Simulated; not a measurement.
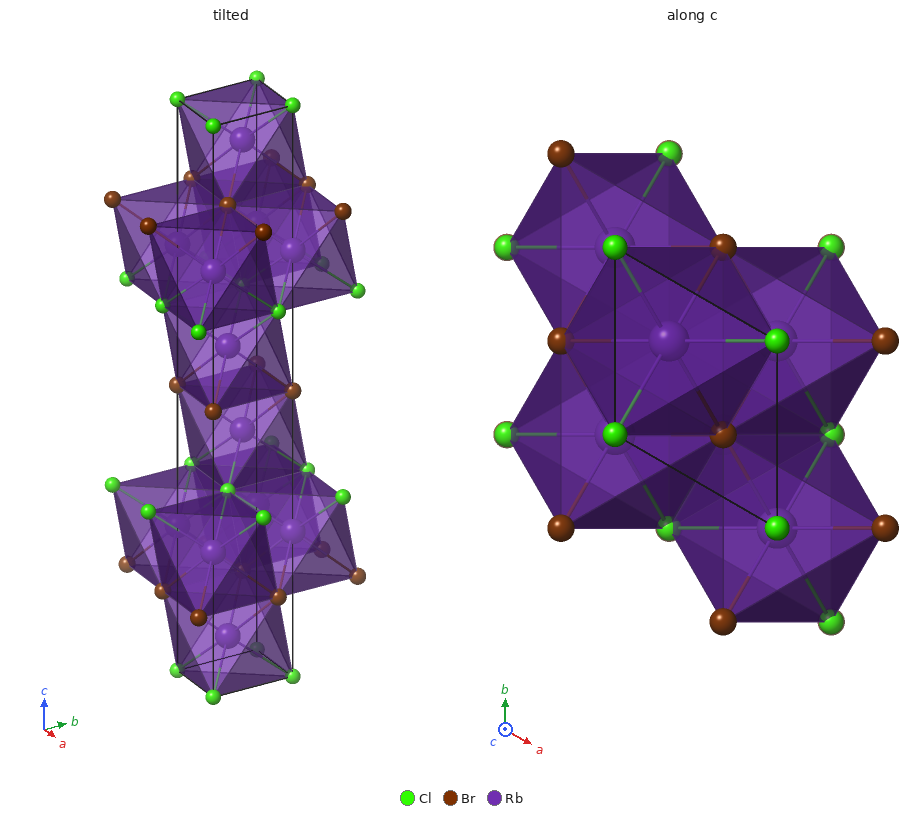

The crystal in a polyhedral representation, seen slightly off an axis and along the c axis. Atoms at the boundary of the conventional unit cell (the box) are drawn once for each face, edge or corner they touch. A few atoms beyond the faces are included.

Rb2BrCl, space group R-3m (No. 166), a = 4.707 Å, b = 4.707 Å, c = 23.462 Å, α = 90.00°, β = 90.00°, γ = 120.00°. The model was built from a structure type filled with these elements by a generator (whether the compound takes this form wasn't checked). The cell was then strained or its atoms displaced on purpose. A calculation with the program used it as input.

This one geometry was computed with an electronic-structure code (DFT, plane waves, PAW) at three levels of theory: PBE, r2SCAN and HSE06. It was relaxed with r2SCAN and then strained.

Question: How does the band gap change with the level of theory?

Answer: PBE: a gap of 4.51 eV, direct; r2SCAN: a gap of 5.10 eV, direct; HSE06: a gap of 5.69 eV, direct.

Question: Collect the results in a table.

Answer:
| level | cutoff (eV) | k-mesh of the run's cell | gap (eV) | pressure (GPa) |
| --- | --- | --- | --- | --- |
| PBE | 420 | 6×6×6 | 4.51 | 1.1 |
| r2SCAN | 500 | 6×6×6 | 5.10 | 0.5 |
| HSE06 | 420 | 4×4×4 | 5.69 | 0.8 |

Gaps are taken on the k-mesh, the band path or extra points of each run.

Wall-clock times with 4 atoms in the input: PBE single point, 6.2 s; r2SCAN single point, 13 s; HSE06 single point, 3.7 min. They ran on 4 threads (processor not recorded). Launch command: `dft run input.yaml --threads 4 --pin off --max-ram 3686MiB --backend cpu --events-out ev --progress --plain --runs-dir out`. This isn't a like-for-like benchmark. The program was a development build.
